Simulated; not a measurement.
**CH₅NSn: nudged elastic band**

The run: nudged elastic band of CH₅NSn, SMILES N=[CH][SnH3]. Method and program: RKS PBE0-D4/def2-SVP.

It belongs to a series of runs on one base structure; here: band between the two ends. Figures and captions count atoms from 1; the log counts them from 0 in places.

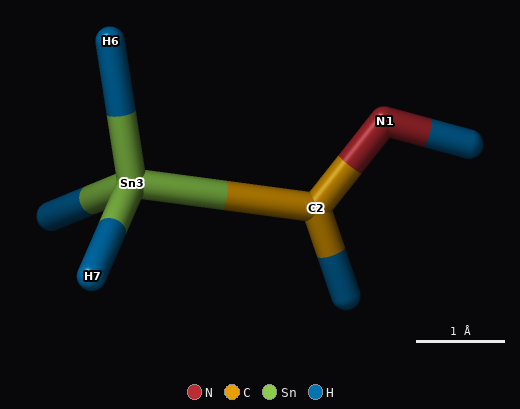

Fig. 1: The starting structure (stick view, seen at a tilt; atoms are numbered from 1 in the order of the input). Sticks mark near contacts. Bond lengths as drawn: C–H 1.11 Å, C–N 1.27 Å, C–Sn 2.17 Å, H–N 1.03 Å and H–Sn 1.71 to 1.72 Å.

Input
```yaml
crystal:
  periodic: [false, false, false]
  atoms:
    - { symbol: "N", position_ang: [-1.296046, 0.973526, -0.849545] }
    - { symbol: C, position_ang: [-0.466137, 0.014372, -0.837811] }
    - { symbol: Sn, position_ang: [0.757765, -0.275164, 0.927492] }
    - { symbol: H, position_ang: [-1.81259, 1.002966, -1.739193] }
    - { symbol: H, position_ang: [-0.336869, -0.68504, -1.691053] }
    - { symbol: H, position_ang: [0.357824, 0.922084, 2.076096] }
    - { symbol: H, position_ang: [2.414877, -0.166553, 0.493407] }
    - { symbol: H, position_ang: [0.473176, -1.843292, 1.564908] }
basis:
  gaussian: { orbitals: def2-SVP }
hamiltonian:
  xc: pbe0
  dispersion: d4
neb:
  order_check: false
  images: 7
  f_tol: 0.05
  max_iterations: 47
  final_atoms:
    - { symbol: "N", position_ang: [-1.33231512, 0.7089968, -1.33333415] }
    - { symbol: C, position_ang: [-0.44583489, -0.15013782, -1.04930449] }
    - { symbol: Sn, position_ang: [0.68636485, -0.26652406, 0.81244239] }
    - { symbol: H, position_ang: [-1.47539461, 1.37809162, -0.56750489] }
    - { symbol: H, position_ang: [-0.22880331, -0.91150309, -1.82259026] }
    - { symbol: H, position_ang: [0.10187943, 1.02439739, 1.78136903] }
    - { symbol: H, position_ang: [2.36449692, -0.07536913, 0.52290273] }
    - { symbol: H, position_ang: [0.42160672, -1.76505272, 1.60032064] }
  initial_path:
    images:
      - { positions_ang: [[-1.296046, 0.973526, -0.849545], [-0.466137, 0.014372, -0.837811], [0.757765, -0.275164, 0.927492], [-1.81259, 1.002966, -1.739193], [-0.336869, -0.68504, -1.691053], [0.357824, 0.922084, 2.076096], [2.414877, -0.166553, 0.493407], [0.473176, -1.843292, 1.564908]] }
      - { positions_ang: [[-1.23327077, 0.97222629, -0.92278812], [-0.42632589, 0.01406687, -0.8794487], [0.73492566, -0.27055158, 0.9022992], [-1.87536371, 0.97540106, -1.54459119], [-0.28822232, -0.68886864, -1.72529366], [0.3315111, 0.95228199, 2.04262715], [2.42465214, -0.18213541, 0.51613032], [0.42409378, -1.82952159, 1.555366]] }
      - { positions_ang: [[-1.17049553, 0.97092658, -0.99603125], [-0.38651477, 0.01376175, -0.92108639], [0.71208632, -0.26593916, 0.87710641], [-1.93813743, 0.94783613, -1.34998939], [-0.23957564, -0.69269728, -1.75953433], [0.30519821, 0.98247998, 2.0091583], [2.43442728, -0.19771782, 0.53885365], [0.37501156, -1.81575118, 1.545824]] }
      - { positions_ang: [[-1.1077203, 0.96962688, -1.06927437], [-0.34670366, 0.01345662, -0.96272409], [0.68924698, -0.26132674, 0.85191361], [-2.00091114, 0.92027119, -1.15538758], [-0.19092896, -0.69652591, -1.79377499], [0.27888531, 1.01267796, 1.97568945], [2.44420242, -0.21330022, 0.56157697], [0.32592934, -1.80198077, 1.536282]] }
      - { positions_ang: [[-1.04494507, 0.96832717, -1.1425175], [-0.30689254, 0.01315149, -1.00436178], [0.66640765, -0.25671433, 0.82672082], [-2.06368485, 0.89270626, -0.96078577], [-0.14228227, -0.70035455, -1.82801566], [0.25257241, 1.04287595, 1.9422206], [2.45397756, -0.22888263, 0.5843003], [0.27684712, -1.78821036, 1.52674]] }
      - { positions_ang: [[-1.11678758, 0.90349458, -1.19022166], [-0.34162813, -0.02767084, -1.01559746], [0.67139695, -0.25916676, 0.82315121], [-1.91661229, 1.0140526, -0.86246555], [-0.16391253, -0.75314169, -1.82665931], [0.21489917, 1.03825631, 1.90200771], [2.4316074, -0.19050426, 0.5689509], [0.31303702, -1.78242095, 1.54513516]] }
      - { positions_ang: [[-1.18863009, 0.83866199, -1.23792583], [-0.37636372, -0.06849316, -1.02683314], [0.67638625, -0.26161919, 0.8195816], [-1.76953973, 1.13539894, -0.76414533], [-0.18554279, -0.80592882, -1.82530296], [0.17722592, 1.03363667, 1.86179481], [2.40923724, -0.15212588, 0.55360151], [0.34922692, -1.77663154, 1.56353032]] }
      - { positions_ang: [[-1.26047261, 0.7738294, -1.28562999], [-0.4110993, -0.10931549, -1.03806882], [0.68137555, -0.26407163, 0.816012], [-1.62246717, 1.25674528, -0.66582511], [-0.20717305, -0.85871595, -1.82394661], [0.13955268, 1.02901703, 1.82158192], [2.38686708, -0.1137475, 0.53825212], [0.38541682, -1.77084213, 1.58192548]] }
      - { positions_ang: [[-1.33231512, 0.7089968, -1.33333415], [-0.44583489, -0.15013782, -1.04930449], [0.68636485, -0.26652406, 0.81244239], [-1.47539461, 1.37809162, -0.56750489], [-0.22880331, -0.91150309, -1.82259026], [0.10187943, 1.02439739, 1.78136903], [2.36449692, -0.07536913, 0.52290273], [0.42160672, -1.76505272, 1.60032064]] }
```

Run as:
```bash
dft run input.yaml --threads 1 --pin off --max-ram 2048MiB --backend cpu --events-out ev --progress --plain --runs-dir out
```

The program's output
```
Engine: dft, x86_64-unknown-linux-gnu
Functional definition: PBE0
  parameter a = 0.25
  parameter kappa = 0.804
  parameter beta = 0.06672455060314922
  exchange = (1 - a)*pbe_x(kappa = kappa, mu = beta*pi^2/3) + a*exact_x
  correlation = pbe_c(beta = beta)
969 factors; integrals over basis functions are off by at most 3.3e-4 eV
mean field evaluation 1: about -8429.3116 eV, gradient 4.0e1 eV
mean field evaluation 2: about -8425.6460 eV, gradient 5.5e1 eV
mean field evaluation 4: about -8432.9670 eV, gradient 3.6e0 eV
mean field evaluation 8: about -8433.0232 eV, gradient 9.0e-2 eV
mean field evaluation 16: about -8433.0232 eV, gradient 3.6e-5 eV
mean field -8433.02322023 eV, -309.9078872350 hartree, gradient 3.6e-5 eV, S^2 0.000000; 0 other end points of the search recorded, 0 dependent functions left out
the calculation of the forces begins
reference -8433.02325017 eV, -309.9078883353 hartree; 20, 20 occupied and 59, 59 virtual orbitals, 969 factors
969 factors; integrals over basis functions are off by at most 4.5e-4 eV
mean field evaluation 32: about -8433.0478 eV, gradient 5.0e-5 eV
mean field -8433.04777773 eV, -309.9087897064 hartree, gradient 5.0e-5 eV, S^2 0.000000; 0 other end points of the search recorded, 0 dependent functions left out
[... from here on the field's lines of each further geometry are left out, up to the last ...]
NEB iter   1: max|band force component| = 1.405e1 eV/Å  barrier→ = 2.4394 eV  barrier← = 2.4642 eV  Δτ_max = 0.1942 Å  (233 SCF iters)
NEB iter   2: max|band force component| = 1.933e0 eV/Å  barrier→ = 1.7711 eV  barrier← = 1.7960 eV  Δτ_max = 0.1994 Å  (223 SCF iters)
NEB iter   3: max|band force component| = 2.134e0 eV/Å  barrier→ = 1.7475 eV  barrier← = 1.7724 eV  Δτ_max = 0.1038 Å  (220 SCF iters)
NEB iter   4: max|band force component| = 2.020e0 eV/Å  barrier→ = 1.4781 eV  barrier← = 1.5030 eV  Δτ_max = 0.0993 Å  (206 SCF iters)
NEB iter   5: max|band force component| = 1.430e0 eV/Å  barrier→ = 1.2754 eV  barrier← = 1.3002 eV  Δτ_max = 0.1013 Å  (210 SCF iters)
NEB iter   6: max|band force component| = 7.381e-1 eV/Å  barrier→ = 1.1713 eV  barrier← = 1.1961 eV  Δτ_max = 0.0996 Å  (209 SCF iters)
NEB iter   7: max|band force component| = 4.860e-1 eV/Å  barrier→ = 1.1269 eV  barrier← = 1.1518 eV  CI = image 4  Δτ_max = 0.0340 Å  (208 SCF iters)
NEB iter   8: max|band force component| = 2.013e-1 eV/Å  barrier→ = 1.1249 eV  barrier← = 1.1498 eV  CI = image 4  Δτ_max = 0.0239 Å  (206 SCF iters)
NEB iter   9: max|band force component| = 1.226e-1 eV/Å  barrier→ = 1.1245 eV  barrier← = 1.1493 eV  CI = image 4  Δτ_max = 0.0230 Å  (185 SCF iters)
the calculation of the forces begins
reference -8433.04436658 eV, -309.9086643492 hartree; 20, 20 occupied and 59, 59 virtual orbitals, 969 factors
969 factors; integrals over basis functions are off by at most 3.3e-4 eV
mean field evaluation 704: about -8431.9003 eV, gradient 4.9e-4 eV
mean field -8431.90033498 eV, -309.8666219633 hartree, gradient 2.3e-5 eV, S^2 0.000000; 1 other end points of the search recorded, 0 dependent functions left out
the calculation of the forces begins
reference -8431.90036393 eV, -309.8666230271 hartree; 20, 20 occupied and 59, 59 virtual orbitals, 969 factors
NEB iter  10: max|band force component| = 4.246e-2 eV/Å  barrier→ = 1.1244 eV  barrier← = 1.1493 eV  CI = image 4  Δτ_max = 0.0000 Å  (370 SCF iters)
```

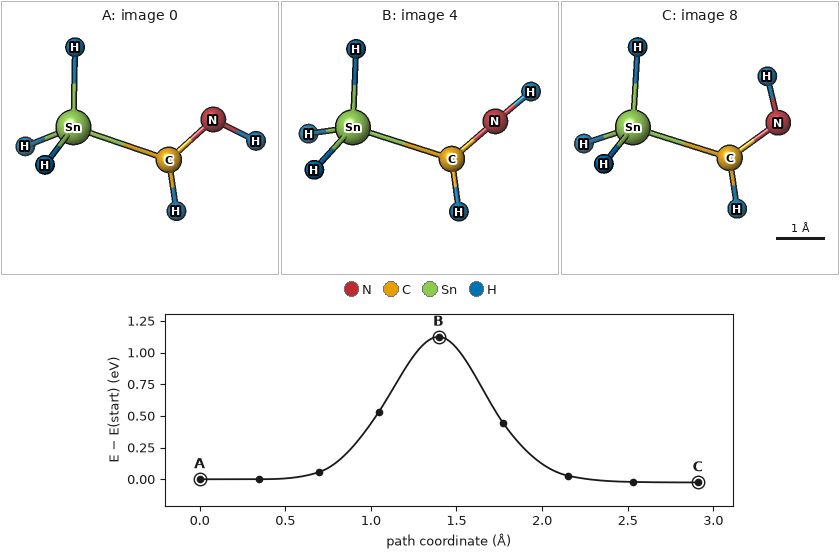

Fig. 2: Images of the last band (counted from 0; ball-and-stick, seen at a tilt) above the energy along the path; the line is a cubic interpolation that uses the forces. The highest image is number 4, 1.124 eV above the start and 1.149 eV above the end (the climbing image); the end lies 0.025 eV below the start. The path is 2.91 Å long. The band converged in 10 iterations.

```
Total energy: -8432.01319244 eV, -309.8707693985 hartree
Atom 0 at    -1.365847     0.683262    -1.081422 Å, force    -0.011778     0.005909     0.002511 eV/Å
Atom 1 at    -0.361089    -0.024744    -1.015873 Å, force    -0.012676     0.001263     0.012364 eV/Å
Atom 2 at     0.778938    -0.292778     0.875679 Å, force    -0.013162     0.001713     0.013682 eV/Å
Atom 3 at    -2.179222     1.253367    -1.150221 Å, force     0.041602    -0.026438    -0.002410 eV/Å
Atom 4 at     0.038643    -0.592626    -1.896997 Å, force    -0.010072     0.007570    -0.030183 eV/Å
Atom 5 at     0.330720     0.989472     1.924808 Å, force     0.002647     0.003667     0.011579 eV/Å
Atom 6 at     2.487798    -0.288370     0.660726 Å, force     0.003918     0.001111    -0.007385 eV/Å
Atom 7 at     0.362060    -1.784684     1.627601 Å, force    -0.000480     0.005205    -0.000159 eV/Å
Dipole moment:    -0.229713     0.112056    -0.204846 e Å
this run last wrote the band of iteration 10 to [file]
```

The last band as extended XYZ (Å, eV, eV/Å)
```
8
Properties=species:S:1:pos:R:3:forces:R:3 image=0 energy=-8433.13757
N    -1.2960    0.9735   -0.8495   -0.0013  -0.0006  -0.0032
C    -0.4661    0.0144   -0.8378    0.0020   0.0057   0.0120
Sn    0.7578   -0.2752    0.9275   -0.0024   0.0008  -0.0028
H    -1.8126    1.0030   -1.7392    0.0005   0.0013   0.0031
H    -0.3369   -0.6850   -1.6911    0.0007  -0.0071  -0.0097
H     0.3578    0.9221    2.0761   -0.0008   0.0009   0.0000
H     2.4149   -0.1666    0.4934    0.0006  -0.0006   0.0003
H     0.4732   -1.8433    1.5649    0.0007  -0.0004   0.0002
8
Properties=species:S:1:pos:R:3:forces:R:3 image=1 energy=-8433.13722
N    -1.3927    0.8722   -0.7961   -0.0065   0.0093   0.0109
C    -0.4355    0.0423   -0.8548    0.0023  -0.0092  -0.0029
Sn    0.7655   -0.2693    0.9225   -0.0009   0.0027  -0.0007
H    -1.8922    0.9252   -1.6940    0.0008  -0.0001  -0.0078
H    -0.1910   -0.5367   -1.7711    0.0021  -0.0023   0.0002
H     0.4277    0.9794    2.0360    0.0002  -0.0002   0.0022
H     2.4295   -0.2730    0.5004    0.0031   0.0010  -0.0015
H     0.3808   -1.7972    1.6014   -0.0011  -0.0011  -0.0004
8
Properties=species:S:1:pos:R:3:forces:R:3 image=2 energy=-8433.08082
N    -1.3659    0.7970   -0.7315   -0.0362   0.0902   0.1750
C    -0.3952    0.0051   -0.9266   -0.0494   0.0728   0.1206
Sn    0.7857   -0.2842    0.8779    0.0206   0.0031   0.0234
H    -1.9876    0.9809   -1.5284    0.2252  -0.2709  -0.2733
H    -0.1480   -0.5152   -1.8813   -0.1724   0.1500   0.0384
H     0.3781    1.0307    1.8883    0.0286  -0.0062   0.0136
H     2.4817   -0.3161    0.6033   -0.0081  -0.0138  -0.0633
H     0.3431   -1.7553    1.6427   -0.0083  -0.0252  -0.0343
8
Properties=species:S:1:pos:R:3:forces:R:3 image=3 energy=-8432.60558
N    -1.3473    0.7428   -0.8365    0.1593   0.4361   1.6206
C    -0.3756   -0.0309   -1.0036   -0.0843   0.0549   0.0316
Sn    0.7802   -0.2856    0.8626   -0.0282  -0.0147  -0.0728
H    -2.1242    1.1472   -1.3466    0.3390  -0.6806  -1.2256
H    -0.0381   -0.5918   -1.9121   -0.3783   0.2446  -0.1648
H     0.3539    1.0184    1.8904    0.0021  -0.0242  -0.0757
H     2.4881   -0.3004    0.6412    0.0082  -0.0138  -0.0547
H     0.3550   -1.7569    1.6490   -0.0179  -0.0024  -0.0586
8
Properties=species:S:1:pos:R:3:forces:R:3 image=4 energy=-8432.01316
N    -1.3658    0.6833   -1.0814   -0.0118   0.0059   0.0025
C    -0.3611   -0.0247   -1.0159   -0.0127   0.0013   0.0124
Sn    0.7789   -0.2928    0.8757   -0.0132   0.0017   0.0137
H    -2.1792    1.2534   -1.1502    0.0416  -0.0264  -0.0024
H     0.0386   -0.5926   -1.8970   -0.0101   0.0076  -0.0302
H     0.3307    0.9895    1.9248    0.0026   0.0037   0.0116
H     2.4878   -0.2884    0.6607    0.0039   0.0011  -0.0074
H     0.3621   -1.7847    1.6276   -0.0005   0.0052  -0.0002
8
Properties=species:S:1:pos:R:3:forces:R:3 image=5 energy=-8432.69503
N    -1.4044    0.6394   -1.3465   -0.2458  -0.3165  -1.6074
C    -0.3858   -0.0069   -1.0097   -0.1102   0.0804   0.0569
Sn    0.7521   -0.2792    0.8787   -0.1705   0.1183   0.0393
H    -2.0712    1.2701   -0.9217    0.5927  -0.0170   1.3089
H     0.0492   -0.5977   -1.8490    0.1323  -0.0162   0.2525
H     0.3467    0.9991    1.9392   -0.0029   0.0639   0.1103
H     2.4600   -0.3035    0.6344   -0.1527   0.0451  -0.1038
H     0.3454   -1.7783    1.6188   -0.0429   0.0420  -0.0567
8
Properties=species:S:1:pos:R:3:forces:R:3 image=6 energy=-8433.10941
N    -1.4165    0.6248   -1.4047   -0.0030  -0.0023  -0.0466
C    -0.3978   -0.0365   -1.0492   -0.0135  -0.0202  -0.0432
Sn    0.6936   -0.2399    0.8535   -0.0635   0.0419  -0.0130
H    -1.8487    1.2091   -0.6809    0.2273  -0.0902   0.2165
H     0.0534   -0.6590   -1.8452    0.0376  -0.0363  -0.0118
H     0.3352    1.0551    1.9157   -0.0494   0.0314  -0.0024
H     2.3853   -0.2820    0.5487   -0.0802   0.0439  -0.0625
H     0.2875   -1.7288    1.6066   -0.0552   0.0318  -0.0369
8
Properties=species:S:1:pos:R:3:forces:R:3 image=7 energy=-8433.15869
N    -1.3787    0.6608   -1.3318    0.0082   0.0153   0.0055
C    -0.4021   -0.1004   -1.0657   -0.0080  -0.0117  -0.0108
Sn    0.6890   -0.2525    0.8186    0.0026   0.0010   0.0064
H    -1.6361    1.2548   -0.5347    0.0168  -0.0070   0.0135
H    -0.0631   -0.7697   -1.8793   -0.0058  -0.0081  -0.0027
H     0.2028    1.0750    1.7909   -0.0130   0.0001  -0.0086
H     2.3784   -0.2020    0.5370    0.0000   0.0092   0.0003
H     0.3017   -1.7230    1.6093   -0.0008   0.0012  -0.0035
8
Properties=species:S:1:pos:R:3:forces:R:3 image=8 energy=-8433.16242
N    -1.3323    0.7090   -1.3333    0.0041  -0.0028   0.0040
C    -0.4458   -0.1501   -1.0493    0.0012  -0.0073  -0.0106
Sn    0.6864   -0.2665    0.8124   -0.0031   0.0030   0.0001
H    -1.4754    1.3781   -0.5675   -0.0053   0.0074   0.0032
H    -0.2288   -0.9115   -1.8226    0.0053   0.0004   0.0094
H     0.1019    1.0244    1.7814    0.0015   0.0000   0.0011
H     2.3645   -0.0754    0.5229   -0.0025  -0.0013  -0.0031
H     0.4216   -1.7651    1.6003   -0.0011   0.0006  -0.0041
```

Key numbers

- outcome: converged
- highest image above the start: 1.124 eV
- highest image above the end: 1.149 eV
- hardware: 1 thread of Intel Xeon (Sapphire Rapids), 176 GiB of memory available, shared host
- wall time: 4.6 min
- peak memory: 0.17 GiB

Remarks

Whether the highest image is a saddle point, and of what order, was not checked.
